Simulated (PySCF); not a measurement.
**Frequency calculation, with input and output: CoOCl$_{2}$**

The run: frequency calculation of CoOCl$_{2}$, multiplicity 2. Method and program: UKS-based PBE0, Co def2-TZVP, O def2-TZVP, Cl def2-TZVP; non-relativistic Hamiltonian; density fitting (PySCF 2.14.0).

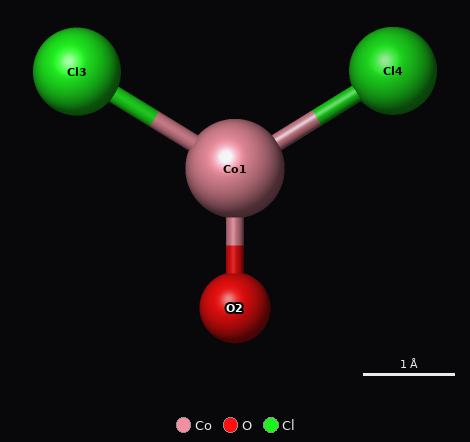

**Figure 1.** The structure as given in the input (ball-and-stick view, seen on its broad side; atoms are numbered from 1 in the order of the input). Sticks mark near contacts. Bond lengths as drawn: Cl–Co 2.05 Å and Co–O 1.53 Å.

Input
```python
from pyscf import gto, scf, dft
mol = gto.M(atom='''
Co     0.000000     0.000000    -0.348472
O      0.000001     0.000000    -1.882871
Cl    -1.750548     0.000000     0.724069
Cl     1.750547     0.000000     0.724072''',
    basis={'Co': 'def2-TZVP', 'O': 'def2-TZVP', 'Cl': 'def2-TZVP'},
    charge=0, spin=1)
mf = dft.UKS(mol, xc='PBE0')
mf.grids.atom_grid = (75, 302)
aux = {'Co': 'def2-universal-JKFIT', 'O': 'def2-universal-JKFIT', 'Cl': 'def2-universal-JKFIT'}
mf = mf.density_fit(auxbasis=aux)
mf.conv_tol = 1e-09
mf.diis_space = 10
mf.max_cycle = 60
mf.verbose = 4
mf.kernel()
```

The script is an equivalent of the set-up of the self-consistent field. The run itself was carried out by a driver, which started from the orbitals of the step before it where there was one and computed the further properties.

Hardware: 4 threads of Arm Neoverse V1, 24 GiB of memory available, shared host.

Run as:
```bash
OMP_NUM_THREADS=4 python axn.py task.json out
```

The program's output
```
init E= -2377.83103920255
  alpha nocc = 35  HOMO = -0.339136216830855  LUMO = -0.176501580495513
  beta  nocc = 34  HOMO = -0.327697728059466  LUMO = -0.186507465438149
  HOMO = -0.327697728059  LUMO = -0.186507465438  gap/eV = 3.84198
cycle= 1 E= -2377.83103920253  delta_E= 1.68e-11  |g|= 1.27e-05  |ddm|= 6.41e-06
  alpha nocc = 35  HOMO = -0.339134333193691  LUMO = -0.176497953420375
  beta  nocc = 34  HOMO = -0.327695288531945  LUMO = -0.186504287544528
  HOMO = -0.327695288532  LUMO = -0.186504287545  gap/eV = 3.84200
cycle= 2 E= -2377.83103920115  delta_E= 1.38e-09  |g|= 7.88e-05  |ddm|= 2.51e-05
  alpha nocc = 35  HOMO = -0.339135976247156  LUMO = -0.176501044410195
  beta  nocc = 34  HOMO = -0.327697360544976  LUMO = -0.186506902049375
  HOMO = -0.327697360545  LUMO = -0.186506902049  gap/eV = 3.84199
cycle= 3 E= -2377.83103920258  delta_E= -1.43e-09  |g|= 1.53e-06  |ddm|= 2.16e-05
  alpha nocc = 35  HOMO = -0.339135979841435  LUMO = -0.176501080932988
  beta  nocc = 34  HOMO = -0.327697352153023  LUMO = -0.186506918785825
  HOMO = -0.327697352153  LUMO = -0.186506918786  gap/eV = 3.84199
cycle= 4 E= -2377.83103920258  delta_E= -9.09e-12  |g|= 1.27e-06  |ddm|= 1.91e-06
  alpha nocc = 35  HOMO = -0.339136003309187  LUMO = -0.176500962757593
  beta  nocc = 34  HOMO = -0.327697315841017  LUMO = -0.186506727178953
  HOMO = -0.327697315841  LUMO = -0.186506727179  gap/eV = 3.84199
Extra cycle  E= -2377.83103920259  delta_E= -6.37e-12  |g|= 1.63e-06  |ddm|= 3.78e-06
converged SCF energy = -2377.83103920259  <S^2> = 1.1692086  2S+1 = 2.3826109
```

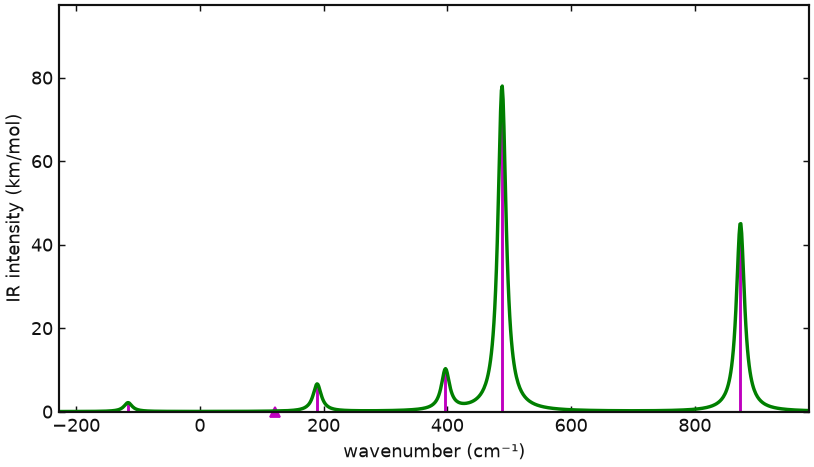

**Figure 2.** Harmonic infrared spectrum, unscaled: sticks (degenerate modes added up, dark ones marked on the axis) with a Lorentzian envelope of 16 cm⁻¹ full width, scaled to the tallest stick; imaginary modes are drawn at negative wavenumbers. 6 modes from 116i to 874 cm⁻¹, 1 imaginary beyond 8i (116i cm⁻¹): a first-order saddle point, if the geometry is stationary. The strongest line is at 488 cm⁻¹ (78 km/mol). All modes, in cm⁻¹ (km/mol): 116i (2.1), 121 (0.0), 190 (6.6), 397 (9.7), 488 (78), 874 (45).

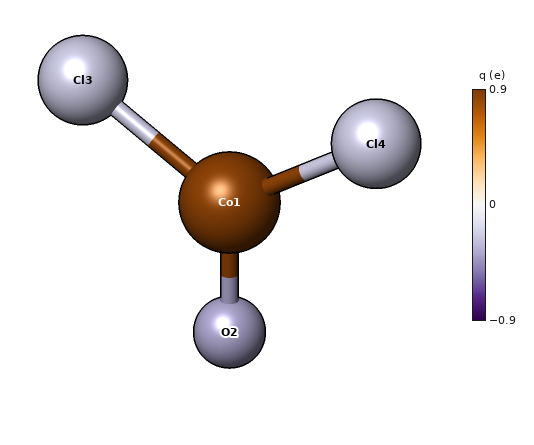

**Figure 3.** Mulliken charges, as the colour of each atom (ball-and-stick view, seen at a tilt; atoms are numbered from 1 in the order of the input). By element: Co +0.85, O −0.37 and Cl −0.24 e.

Results in brief

```json
{"quantity": "outcome", "value": "converged"}
{"quantity": "total energy", "value": "−2377.831039 hartree"}
{"quantity": "⟨S²⟩", "value": "1.169"}
{"quantity": "zero-point energy", "value": "0.004715 hartree"}
{"quantity": "dipole moment", "value": "0.10 D"}
{"quantity": "wavenumbers, lowest and highest", "value": "116i and 874 cm⁻¹"}
{"quantity": "wall time", "value": "2.3 min (CPU time 7.4 min)"}
{"quantity": "peak memory", "value": "1.6 GiB"}
```

Notes

Checks after the run noted: spin contamination. ⟨S²⟩ is 1.17 against 0.75 for a pure state: the solution is spin-contaminated.
